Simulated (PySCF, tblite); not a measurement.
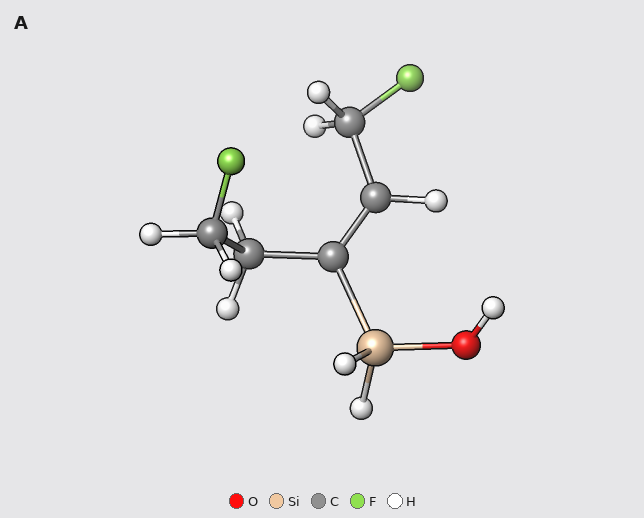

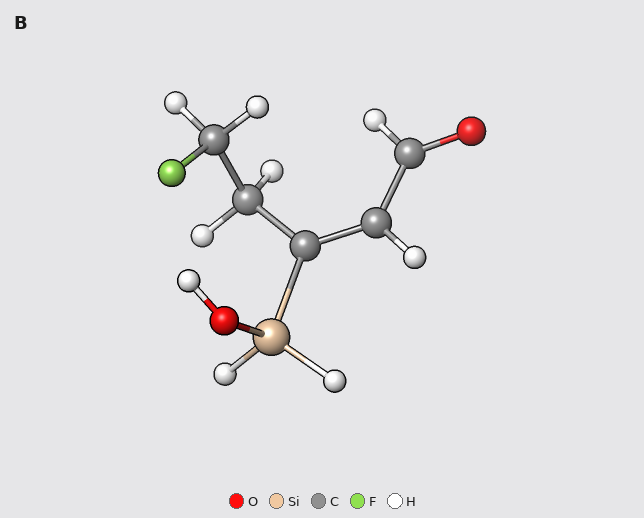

Two related species, optimised with GFN2-xTB; properties computed with PySCF 2.14.0. Both: charge 0, singlet.

Question: Identify both.

Answer: A is C5H10F2OSi (O[SiH2]/C(=C/CF)CCF), B is C5H9FO2Si (O=C/C=C(\CCF)[SiH2]O).

Compare them. With PBE0/pcSseg-1: dipole moment (D), HOMO–LUMO gap (eV), HOMO energy (Kohn–Sham orbital) (eV), shielding of Si (ppm), Hirshfeld charge of Si (e), IAO charge of Si (e). With GFN2-xTB: mean Si–C length (Å), mean Si–H length (Å), mean Si–O length (Å).

```csv
quantity,A,B
dipole moment (D),2.35,3.74
HOMO–LUMO gap (eV),7.17,5.18
HOMO energy (Kohn–Sham orbital) (eV),−7.56,−7.52
shielding of Si (ppm),384.0,365.3
Hirshfeld charge of Si (e),0.39,0.40
IAO charge of Si (e),1.01,1.02
mean Si–C length (Å),1.892,1.910
mean Si–H length (Å),1.463,1.459
mean Si–O length (Å),1.621,1.615
```

Each is one conformer, and GFN2-xTB frequency runs at these geometries show minima.

The geometry is semi-empirical. Around Si such bond lengths and angles can be off by a tenth of an ångström or more and by several degrees, and values that hang on the shape move with them.

Wall-clock times with 18 to 19 atoms in the input: PBE0/pcSseg-1 NMR shielding in PySCF (2 runs), 35 to 37 s each. They ran on one thread of Arm Neoverse V1. Each time covers all that its run computed. The hosts were shared, so the times are rough.
